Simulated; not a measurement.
**Single-point calculation of AlN**

- system: AlN (slab, 4 atoms in the cell)
- method: DFT, PBE, dispersion d3bj, plane waves, PAW

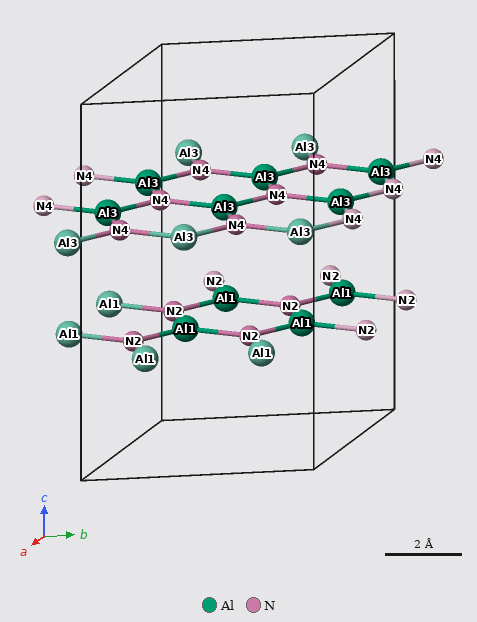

*The structure as given in the input (ball-and-stick view of the 2 × 2 repeat of the cell, with the vacuum cut short, seen slightly off an axis; neighbours outside the cell are drawn fainter; atoms are numbered from 1 in the order of the input). An atom can appear more than once, as a periodic image.*

Near neighbours in the periodic cell (some may lie outside the picture): Al has 3 N at 1.80 Å; N has 3 Al at 1.80 Å.

## Input
```yaml
crystal:
  lattice:
    - [3.1214342214, 0.0, 0.0]
    - [-1.5607171107, 2.703241332, 0.0]
    - [0.0, 0.0, 17.5]
  atoms:
    - { symbol: Al, position: [0.3333333333, 0.6666666667, 0.2571428571] }
    - { symbol: "N", position: [0.6666666667, 0.3333333333, 0.2558902589] }
    - { symbol: Al, position: [0.3333333333, 1.0, 0.4444600768] }
    - { symbol: "N", position: [0.0, 1.3333333333, 0.445742896] }
basis:
  ecutwfc: 420
kpoints:
  mp_grid: { grid: [9, 9, 1] }
hamiltonian:
  xc: pbe
  dispersion: d3bj
scf:
  occupations: { method: fermi_dirac, width: 0.3 }
  n_extra_bands: 0
  max_iter: 60
output:
  forces: true
  eigenvalues: true
efield:
  axis: 3
  dipole_correction: true
  ramp_width: 0.04
```

Command:
```bash
dft run input.yaml --threads 4 --pin off --max-ram 12288MiB --backend cpu --events-out ev --progress --plain --runs-dir out
```

## Log
```
Error: inconsistent input (scf.n_extra_bands, scf.occupations.method): n_bands = 8 leaves no empty band above the 8 bands per channel that the deck's 16 electrons occupy, and the occupations search for the Fermi level (a smearing at a finite width, or tetrahedra): a level found among occupied bands alone can fill a metal as an insulator; raise scf.n_extra_bands until at least 9 bands are solved (omitted, it auto-derives to 14) (see scf.n_extra_bands in the input reference)
```

## Outcome

| quantity | value |
| --- | --- |
| outcome | refused by the program |
| hardware | 4 threads of Arm Neoverse V1, 24 GiB of memory available, shared host |

## Diagnosis

This input holds a deliberate fault: too few bands (`scf.n_extra_bands` and `scf.occupations`). Smearing needs empty bands above the Fermi level. The program refused the input: “inconsistent input (scf.n_extra_bands, scf.occupations.method): n_bands = 8 leaves no empty band above the 8 bands per channel that the deck's 16 electrons occupy, and the occupations search for the Fermi level (a smearing at a finite width, or tetrahedra): a level found among occupied bands alone can fill a metal as an insulator …”
